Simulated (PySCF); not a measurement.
# C2H6GeSi (SMILES [SiH3]C#[C][GeH3]) at 3 levels

Wanted: a comparison of 3 runs (MP2/STO-3G, MP2/3-21G, MP2/6-31G*) of C2H6GeSi. Input form: a Python script.

The calculation is run with PySCF 2.14.0.

**1. The molecule**

C2H6GeSi: 10 atoms, total charge 0, spin state singlet. SMILES: `[SiH3]C#[C][GeH3]`. The coordinates come from a PBE0-D4/def2-TZVP relaxation.

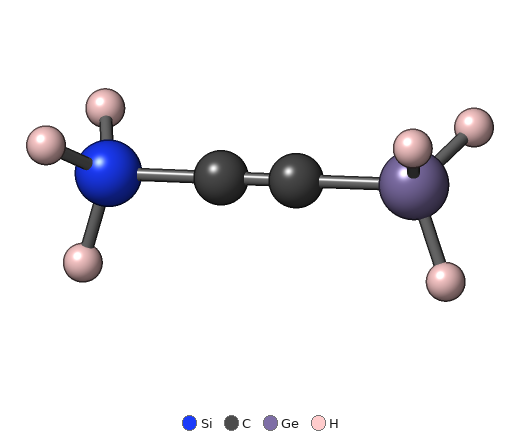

Viewed from a chosen angle; silicon blue, carbon dark grey, germanium purple, hydrogen pink.

**2. The energy at MP2/STO-3G (run 1)**

The input, calc.py:

```python
from pyscf import gto, mp

system = gto.Mole()
system.atom = '''
Si  -1.195500   1.664500  -1.346800
C   -0.307500   0.425400  -0.346900
C    0.285700  -0.398700   0.317400
Ge   1.220900  -1.687100   1.357300
H   -2.005200   0.974200  -2.380700
H   -2.086400   2.460600  -0.467300
H   -0.213000   2.562300  -2.002500
H    0.755900  -3.085800   0.936900
H    0.905400  -1.442500   2.837200
H    2.722900  -1.524100   1.098200
'''
system.verbose = 4
system.basis = 'sto-3g'
system.max_memory = 1860
system.build()

calc0 = system.RHF()
calc0.conv_tol = 1e-10
calc0.kernel()
if not calc0.converged:
    calc0 = calc0.newton().run(calc0.mo_coeff, calc0.mo_occ)

pt = mp.MP2(calc0, frozen=16).run()
e_final = pt.e_tot
print('E = %.10f Eh' % e_final)
```

Command:

```sh
$ OMP_NUM_THREADS=1 python calc.py
```

The log of the run:

```text
PySCF version 2.14.0

[INPUT] num. atoms = 10
[INPUT] num. electrons = 64
[INPUT] charge = 0
[INPUT] spin (= nelec alpha-beta = 2S) = 0
[INPUT] symmetry False subgroup None
[INPUT] Mole.unit = angstrom
[INPUT] Symbol           X                Y                Z      unit          X                Y                Z       unit  Magmom
[INPUT]  1 Si    -1.195500000000   1.664500000000  -1.346800000000 AA   -2.259167581918   3.145449134339  -2.545083144564 Bohr   0.0
[INPUT]  2 C     -0.307500000000   0.425400000000  -0.346900000000 AA   -0.581090783304   0.803889493390  -0.655545992612 Bohr   0.0
[INPUT]  3 C      0.285700000000  -0.398700000000   0.317400000000 AA    0.539894753788  -0.753433805864   0.599799071937 Bohr   0.0
[INPUT]  4 Ge     1.220900000000  -1.687100000000   1.357300000000 AA    2.307166625481  -3.188156944754   2.564925268872 Bohr   0.0
[INPUT]  5 H     -2.005200000000   0.974200000000  -2.380700000000 AA   -3.789278824978   1.840971190551  -4.498870984752 Bohr   0.0
[INPUT]  6 H     -2.086400000000   2.460600000000  -0.467300000000 AA   -3.942724586293   4.649860102105  -0.883069018009 Bohr   0.0
[INPUT]  7 H     -0.213000000000   2.562300000000  -2.002500000000 AA   -0.402511664532   4.842045248973  -3.784176564442 Bohr   0.0
[INPUT]  8 H      0.755900000000  -3.085800000000   0.936900000000 AA    1.428443977559  -5.831316875183   1.770484406105 Bohr   0.0
[INPUT]  9 H      0.905400000000  -1.442500000000   2.837200000000 AA    1.710958033181  -2.725929934685   5.361530960616 Bohr   0.0
[INPUT] 10 H      2.722900000000  -1.524100000000   1.098200000000 AA    5.145535264578  -2.880131586450   2.075297229997 Bohr   0.0

nuclear repulsion = 263.853856778975
number of shells = 25
number of NR pGTOs = 129
number of NR cGTOs = 43
basis = sto-3g
ecp = {}

******** <class 'pyscf.scf.hf.RHF'> ********
method = RHF
initial guess = minao
damping factor = 0
level_shift factor = 0
DIIS = <class 'pyscf.scf.diis.CDIIS'>
diis_start_cycle = 1
diis_space = 8
diis_damp = 0
SCF conv_tol = 1e-10
SCF conv_tol_grad = None
SCF max_cycles = 50
direct_scf = True
direct_scf_tol = 1e-13
Set gradient conv threshold to 1e-05
Initial guess from minao.
init E= -2412.87054711843
  HOMO = -0.393616685489781  LUMO = 0.0225916179816125  gap/eV = 11.32560
cycle= 1 E= -2415.52501146155  delta_E= -2.65  |g|= 0.491  |ddm|= 3.72
  HOMO = -0.270840307180963  LUMO = 0.376168088207191  gap/eV = 17.60600
cycle= 2 E= -2415.59424419446  delta_E= -0.0692  |g|= 0.293  |ddm|= 0.956
  HOMO = -0.288017894798426  LUMO = 0.365242937141153  gap/eV = 17.77613
cycle= 3 E= -2415.61503952819  delta_E= -0.0208  |g|= 0.096  |ddm|= 0.38
  HOMO = -0.297908599501723  LUMO = 0.359723333093927  gap/eV = 17.89508
cycle= 4 E= -2415.61778238061  delta_E= -0.00274  |g|= 0.00924  |ddm|= 0.113
  HOMO = -0.297390208230349  LUMO = 0.3610685400556  gap/eV = 17.91758
cycle= 5 E= -2415.61783007633  delta_E= -4.77e-05  |g|= 0.00083  |ddm|= 0.0254
  HOMO = -0.29738082633595  LUMO = 0.360958446654633  gap/eV = 17.91432
cycle= 6 E= -2415.61783047816  delta_E= -4.02e-07  |g|= 0.000192  |ddm|= 0.00181
  HOMO = -0.297379338488759  LUMO = 0.360952210919646  gap/eV = 17.91411
cycle= 7 E= -2415.61783050049  delta_E= -2.23e-08  |g|= 2.32e-05  |ddm|= 0.000507
  HOMO = -0.297385621510214  LUMO = 0.360949843507405  gap/eV = 17.91422
cycle= 8 E= -2415.61783050076  delta_E= -2.64e-10  |g|= 3.58e-06  |ddm|= 5.25e-05
  HOMO = -0.297384065726732  LUMO = 0.360950588932278  gap/eV = 17.91420
cycle= 9 E= -2415.61783050077  delta_E= -1.09e-11  |g|= 4.12e-07  |ddm|= 7.98e-06
  HOMO = -0.297384253705768  LUMO = 0.360950526759696  gap/eV = 17.91420
Extra cycle  E= -2415.61783050077  delta_E= -1.82e-12  |g|= 1.6e-07  |ddm|= 7.56e-07
converged SCF energy = -2415.61783050077

******** <class 'pyscf.mp.mp2.RMP2'> ********
nocc = 16, nmo = 27
frozen orbitals 16
E(RMP2) = -2415.85030416144  E_corr = -0.232473660668774
E(SCS-RMP2) = -2415.8611536398  E_corr = -0.243323139027521
E_corr(same-spin) = -0.0411291389711627
E_corr(oppo-spin) = -0.191344521697611
E = -2415.8503041614 Eh
```

Wall time 1.1 s (1 thread of Arm Neoverse V1, shared host); peak memory 0.12 GiB.

**3. The energy at MP2/3-21G (run 2)**

The input, calc.py:

```python
# [SiH3]C#[C][GeH3]
from pyscf import gto, mp

system = gto.Mole()
system.atom = '''
Si  -1.195500   1.664500  -1.346800
C   -0.307500   0.425400  -0.346900
C    0.285700  -0.398700   0.317400
Ge   1.220900  -1.687100   1.357300
H   -2.005200   0.974200  -2.380700
H   -2.086400   2.460600  -0.467300
H   -0.213000   2.562300  -2.002500
H    0.755900  -3.085800   0.936900
H    0.905400  -1.442500   2.837200
H    2.722900  -1.524100   1.098200
'''
system.max_memory = 1860
system.basis = '3-21g'
system.verbose = 4
system.build()

hf = system.RHF()
hf.conv_tol = 1e-10
hf.kernel()
if not hf.converged:
    hf = hf.newton().run(hf.mo_coeff, hf.mo_occ)

pt = mp.MP2(hf, frozen=16).run()
e_tot = pt.e_tot
print('E(%s) = %.9f' % ('MP2', e_tot))
```

Command:

```sh
$ OMP_NUM_THREADS=1 python calc.py
```

The log of the run:

```text
PySCF version 2.14.0

[INPUT] num. atoms = 10
[INPUT] num. electrons = 64
[INPUT] charge = 0
[INPUT] spin (= nelec alpha-beta = 2S) = 0
[INPUT] symmetry False subgroup None
[INPUT] Mole.unit = angstrom
[INPUT] Symbol           X                Y                Z      unit          X                Y                Z       unit  Magmom
[INPUT]  1 Si    -1.195500000000   1.664500000000  -1.346800000000 AA   -2.259167581918   3.145449134339  -2.545083144564 Bohr   0.0
[INPUT]  2 C     -0.307500000000   0.425400000000  -0.346900000000 AA   -0.581090783304   0.803889493390  -0.655545992612 Bohr   0.0
[INPUT]  3 C      0.285700000000  -0.398700000000   0.317400000000 AA    0.539894753788  -0.753433805864   0.599799071937 Bohr   0.0
[INPUT]  4 Ge     1.220900000000  -1.687100000000   1.357300000000 AA    2.307166625481  -3.188156944754   2.564925268872 Bohr   0.0
[INPUT]  5 H     -2.005200000000   0.974200000000  -2.380700000000 AA   -3.789278824978   1.840971190551  -4.498870984752 Bohr   0.0
[INPUT]  6 H     -2.086400000000   2.460600000000  -0.467300000000 AA   -3.942724586293   4.649860102105  -0.883069018009 Bohr   0.0
[INPUT]  7 H     -0.213000000000   2.562300000000  -2.002500000000 AA   -0.402511664532   4.842045248973  -3.784176564442 Bohr   0.0
[INPUT]  8 H      0.755900000000  -3.085800000000   0.936900000000 AA    1.428443977559  -5.831316875183   1.770484406105 Bohr   0.0
[INPUT]  9 H      0.905400000000  -1.442500000000   2.837200000000 AA    1.710958033181  -2.725929934685   5.361530960616 Bohr   0.0
[INPUT] 10 H      2.722900000000  -1.524100000000   1.098200000000 AA    5.145535264578  -2.880131586450   2.075297229997 Bohr   0.0

nuclear repulsion = 263.853856778975
number of shells = 39
number of NR pGTOs = 129
number of NR cGTOs = 65
basis = 3-21g
ecp = {}

******** <class 'pyscf.scf.hf.RHF'> ********
method = RHF
initial guess = minao
damping factor = 0
level_shift factor = 0
DIIS = <class 'pyscf.scf.diis.CDIIS'>
diis_start_cycle = 1
diis_space = 8
diis_damp = 0
SCF conv_tol = 1e-10
SCF conv_tol_grad = None
SCF max_cycles = 50
direct_scf = True
direct_scf_tol = 1e-13
Set gradient conv threshold to 1e-05
[... 1 set-up line as earlier in the session ...]
init E= -2429.49091651757
  HOMO = -0.311060263004689  LUMO = 0.0312011495707091  gap/eV = 9.31341
cycle= 1 E= -2431.43630077085  delta_E= -1.95  |g|= 0.272  |ddm|= 3.01
  HOMO = -0.387795782431137  LUMO = 0.125164168355737  gap/eV = 13.95835
cycle= 2 E= -2431.47236722269  delta_E= -0.0361  |g|= 0.0778  |ddm|= 0.891
  HOMO = -0.394835953795746  LUMO = 0.129230992194131  gap/eV = 14.26059
cycle= 3 E= -2431.47501762758  delta_E= -0.00265  |g|= 0.0478  |ddm|= 0.276
  HOMO = -0.392651274789452  LUMO = 0.130741017386474  gap/eV = 14.24223
cycle= 4 E= -2431.47562322522  delta_E= -0.000606  |g|= 0.00823  |ddm|= 0.0663
  HOMO = -0.391780191279742  LUMO = 0.130920579820555  gap/eV = 14.22341
cycle= 5 E= -2431.47564438468  delta_E= -2.12e-05  |g|= 0.00133  |ddm|= 0.0157
  HOMO = -0.392166787393732  LUMO = 0.130710204826844  gap/eV = 14.22821
cycle= 6 E= -2431.47564523673  delta_E= -8.52e-07  |g|= 0.000355  |ddm|= 0.00243
  HOMO = -0.392004570850937  LUMO = 0.130800868300936  gap/eV = 14.22626
cycle= 7 E= -2431.4756453102  delta_E= -7.35e-08  |g|= 7.51e-05  |ddm|= 0.000765
  HOMO = -0.392010809890616  LUMO = 0.130795373419018  gap/eV = 14.22628
cycle= 8 E= -2431.47564531414  delta_E= -3.94e-09  |g|= 1.09e-05  |ddm|= 0.000226
  HOMO = -0.392008199558763  LUMO = 0.130795538609418  gap/eV = 14.22621
cycle= 9 E= -2431.47564531425  delta_E= -1.15e-10  |g|= 1.34e-06  |ddm|= 4.12e-05
  HOMO = -0.39200799123327  LUMO = 0.130795666314201  gap/eV = 14.22621
cycle= 10 E= -2431.47564531425  delta_E= 3.64e-12  |g|= 2.27e-07  |ddm|= 4.07e-06
  HOMO = -0.392008002840148  LUMO = 0.130795644445215  gap/eV = 14.22621
Extra cycle  E= -2431.47564531425  delta_E= -9.09e-13  |g|= 1.05e-07  |ddm|= 6.86e-07
converged SCF energy = -2431.47564531425

******** <class 'pyscf.mp.mp2.RMP2'> ********
nocc = 16, nmo = 49
frozen orbitals 16
E(RMP2) = -2431.7670075565  E_corr = -0.291362242246716
E(SCS-RMP2) = -2431.77318983679  E_corr = -0.297544522533161
E_corr(same-spin) = -0.0601040401879588
E_corr(oppo-spin) = -0.231258202058757
E(MP2) = -2431.767007556
```

Wall time 1.3 s (1 thread of Arm Neoverse V1, shared host); peak memory 0.14 GiB.

**4. The energy at MP2/6-31G(d) (spherical functions) (run 3)**

The input, job.py:

```python
# [SiH3]C#[C][GeH3]
from pyscf import gto, scf, mp

molecule = gto.Mole()
molecule.atom = '''
Si    -1.195500     1.664500    -1.346800
C     -0.307500     0.425400    -0.346900
C      0.285700    -0.398700     0.317400
Ge     1.220900    -1.687100     1.357300
H     -2.005200     0.974200    -2.380700
H     -2.086400     2.460600    -0.467300
H     -0.213000     2.562300    -2.002500
H      0.755900    -3.085800     0.936900
H      0.905400    -1.442500     2.837200
H      2.722900    -1.524100     1.098200
'''
molecule.charge = 0
molecule.basis = '6-31g*'
molecule.max_memory = 1860
molecule.verbose = 4
molecule.build()

hf = scf.RHF(molecule)
hf.conv_tol = 1e-10
hf.kernel()
if not hf.converged:
    hf = hf.newton().run(hf.mo_coeff, hf.mo_occ)

pt = mp.MP2(hf, frozen=16).run()
energy = pt.e_tot
print('E = %.10f Eh' % energy)
```

Command:

```sh
$ OMP_NUM_THREADS=1 python job.py
```

The log of the run:

```text
PySCF version 2.14.0

[INPUT] num. atoms = 10
[INPUT] num. electrons = 64
[INPUT] charge = 0
[INPUT] spin (= nelec alpha-beta = 2S) = 0
[INPUT] symmetry False subgroup None
[INPUT] Mole.unit = angstrom
[INPUT] Symbol           X                Y                Z      unit          X                Y                Z       unit  Magmom
[INPUT]  1 Si    -1.195500000000   1.664500000000  -1.346800000000 AA   -2.259167581918   3.145449134339  -2.545083144564 Bohr   0.0
[INPUT]  2 C     -0.307500000000   0.425400000000  -0.346900000000 AA   -0.581090783304   0.803889493390  -0.655545992612 Bohr   0.0
[INPUT]  3 C      0.285700000000  -0.398700000000   0.317400000000 AA    0.539894753788  -0.753433805864   0.599799071937 Bohr   0.0
[INPUT]  4 Ge     1.220900000000  -1.687100000000   1.357300000000 AA    2.307166625481  -3.188156944754   2.564925268872 Bohr   0.0
[INPUT]  5 H     -2.005200000000   0.974200000000  -2.380700000000 AA   -3.789278824978   1.840971190551  -4.498870984752 Bohr   0.0
[INPUT]  6 H     -2.086400000000   2.460600000000  -0.467300000000 AA   -3.942724586293   4.649860102105  -0.883069018009 Bohr   0.0
[INPUT]  7 H     -0.213000000000   2.562300000000  -2.002500000000 AA   -0.402511664532   4.842045248973  -3.784176564442 Bohr   0.0
[INPUT]  8 H      0.755900000000  -3.085800000000   0.936900000000 AA    1.428443977559  -5.831316875183   1.770484406105 Bohr   0.0
[INPUT]  9 H      0.905400000000  -1.442500000000   2.837200000000 AA    1.710958033181  -2.725929934685   5.361530960616 Bohr   0.0
[INPUT] 10 H      2.722900000000  -1.524100000000   1.098200000000 AA    5.145535264578  -2.880131586450   2.075297229997 Bohr   0.0

nuclear repulsion = 263.853856778975
number of shells = 44
number of NR pGTOs = 224
number of NR cGTOs = 90
basis = 6-31g*
ecp = {}

******** <class 'pyscf.scf.hf.RHF'> ********
method = RHF
initial guess = minao
damping factor = 0
level_shift factor = 0
DIIS = <class 'pyscf.scf.diis.CDIIS'>
diis_start_cycle = 1
diis_space = 8
diis_damp = 0
SCF conv_tol = 1e-10
SCF conv_tol_grad = None
SCF max_cycles = 50
direct_scf = True
direct_scf_tol = 1e-13
Set gradient conv threshold to 1e-05
[... 1 set-up line as earlier in the session ...]
init E= -2442.63345228653
  HOMO = -0.293343904318668  LUMO = 0.0454075387505629  gap/eV = 9.21790
cycle= 1 E= -2443.10100623302  delta_E= -0.468  |g|= 0.36  |ddm|= 2.93
  HOMO = -0.379506008650931  LUMO = 0.116102115025828  gap/eV = 13.48618
cycle= 2 E= -2443.15157643513  delta_E= -0.0506  |g|= 0.15  |ddm|= 0.611
  HOMO = -0.391377237478169  LUMO = 0.121871224768854  gap/eV = 13.96620
cycle= 3 E= -2443.15644592109  delta_E= -0.00487  |g|= 0.0602  |ddm|= 0.24
  HOMO = -0.387490980934281  LUMO = 0.126962245602146  gap/eV = 13.99899
cycle= 4 E= -2443.1573623053  delta_E= -0.000916  |g|= 0.00887  |ddm|= 0.0952
  HOMO = -0.38639105496749  LUMO = 0.126903035668149  gap/eV = 13.96744
cycle= 5 E= -2443.15739274867  delta_E= -3.04e-05  |g|= 0.00406  |ddm|= 0.0162
  HOMO = -0.386839149476331  LUMO = 0.126623528114444  gap/eV = 13.97203
cycle= 6 E= -2443.15739767315  delta_E= -4.92e-06  |g|= 0.00116  |ddm|= 0.00417
  HOMO = -0.386917700386372  LUMO = 0.126599997206119  gap/eV = 13.97353
cycle= 7 E= -2443.15739818881  delta_E= -5.16e-07  |g|= 0.000262  |ddm|= 0.002
  HOMO = -0.386800416331547  LUMO = 0.126665715804446  gap/eV = 13.97213
cycle= 8 E= -2443.15739822407  delta_E= -3.53e-08  |g|= 5.74e-05  |ddm|= 0.000572
  HOMO = -0.386808344884448  LUMO = 0.12665985158161  gap/eV = 13.97218
cycle= 9 E= -2443.15739822594  delta_E= -1.87e-09  |g|= 9.45e-06  |ddm|= 0.000164
  HOMO = -0.386805397561936  LUMO = 0.126660686266903  gap/eV = 13.97212
cycle= 10 E= -2443.157398226  delta_E= -5.46e-11  |g|= 1.87e-06  |ddm|= 2.73e-05
  HOMO = -0.38680541251263  LUMO = 0.126660503313541  gap/eV = 13.97212
Extra cycle  E= -2443.15739822601  delta_E= -1.14e-11  |g|= 7.81e-07  |ddm|= 4.2e-06
converged SCF energy = -2443.15739822601

******** <class 'pyscf.mp.mp2.RMP2'> ********
nocc = 16, nmo = 74
frozen orbitals 16
E(RMP2) = -2443.72463850165  E_corr = -0.567240275641661
E(SCS-RMP2) = -2443.70699314564  E_corr = -0.54959491963542
E_corr(same-spin) = -0.1512616282322
E_corr(oppo-spin) = -0.415978647409461
E = -2443.7246385016 Eh
```

It took 3.3 s on 1 thread of Arm Neoverse V1, shared host; peak memory 0.21 GiB.

**5. Overview of the runs**

| run | level | energy (Eh) | dipole moment (D) of the reference | HOMO energy (eV) | LUMO energy (eV) | wall time |
| --- | --- | --- | --- | --- | --- | --- |
| 1 | MP2/STO-3G | -2415.850304 | 0.23 | -8.09 | 9.82 | 1.1 s |
| 2 | MP2/3-21G | -2431.767008 | 0.38 | -10.67 | 3.56 | 1.3 s |
| 3 | MP2/6-31G* (spherical functions) | -2443.724639 | 0.56 | -10.53 | 3.45 | 3.3 s |

**6. What came out**

| quantity | value |
| --- | --- |
| run 3: total energy | -2443.72464 Eh |
| run 3: dipole moment (Hartree–Fock density) | 0.56 D |
| run 3: HOMO energy (Hartree–Fock orbitals) | -10.53 eV |
| run 3: LUMO energy (Hartree–Fock orbitals) | 3.45 eV |
| run 3: HOMO–LUMO gap (Hartree–Fock orbitals) | 13.97 eV |
| run 3: correlation energy (16 core orbitals frozen) | -567.2 mEh |

In words: In run 1 the basis is minimal, so the values are rough. All runs together took 5.7 s, the longest 3.3 s.
